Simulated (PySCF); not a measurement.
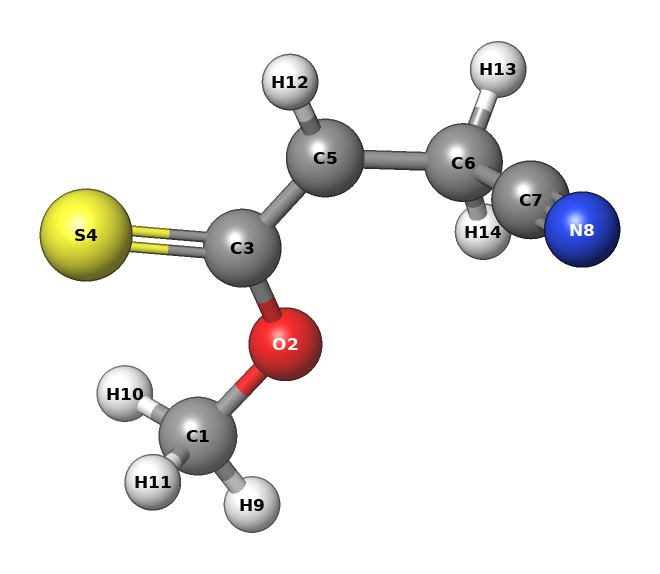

State: neutral, doublet. The computed structure is the end point of a GFN2-xTB optimisation. No frequency run is at hand to confirm it as a minimum. Method: UKS B3LYP, pcH-1 on C H N O S, non-relativistic (PySCF 2.14.0). The run warned: orbitally degenerate or nearly so: second-order g, spin-orbit hyperfine and D do not apply. Fermi-contact and spin-dipolar terms alone, no spin-orbit part.

Which nucleus has the largest dipolar (anisotropic) hyperfine coupling?

33S at S4: principal values −52.2, −51.3, 103.6 MHz.

List the isotropic and dipolar parts for the nuclei with the largest dipolar parts, one of each equivalent set.

```
atom  isotope  a_iso (MHz)   dipolar part (MHz)
  S4      33S         11.2  −52.2, −51.3, 103.6
  C5      13C         51.8   −50.0, −49.0, 99.0
 H12       1H        −39.6    −20.3, −2.6, 22.9
  C3      13C        −38.9     −16.4, 6.3, 10.1
 H13       1H         42.7      −3.3, −2.6, 6.0
 H14       1H          5.5      −3.1, −2.6, 5.8
  C7      13C         51.2      −2.6, −2.1, 4.7
 H10       1H          6.6      −2.1, −0.9, 3.0
```

Timing: the PySCF run behind this (14 atoms in its input) took 54 s of wall time on one thread of Arm Neoverse V2, with a peak memory of 1 GiB. The host was shared, so the time is rough.
